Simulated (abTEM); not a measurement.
# How CdO diffracts electrons along [110]

CdO (space group Fm3̄m, No. 225), with a = 4.761 Å. A parallel beam of 200 keV electrons enters along [110]; the intensities behind ever thicker crystals come from a multislice simulation (abTEM) with the atoms at rest. Each diffracted beam stands for itself alone; its equivalents by symmetry are as strong.

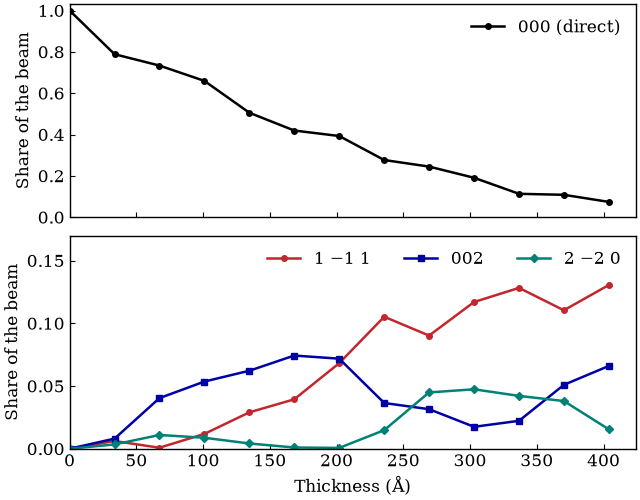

The direct beam weakens to 7 % at 404 Å without turning back within this range. The strongest diffracted beam, 1 −1 1, reaches 13.1 % at 404 Å. The potential includes the change by bonding. With free atoms instead, the largest difference among the thicknesses shown is on 000 at 303 Å: 6.2 instead of 19.1 %. The points lie 34 Å apart, so quicker swings would not show.

The run (abTEM, diffraction pattern, CdO) took 12 s on 1 thread of Intel Xeon Platinum 8375C at 2.90GHz (Ice Lake), shared host.
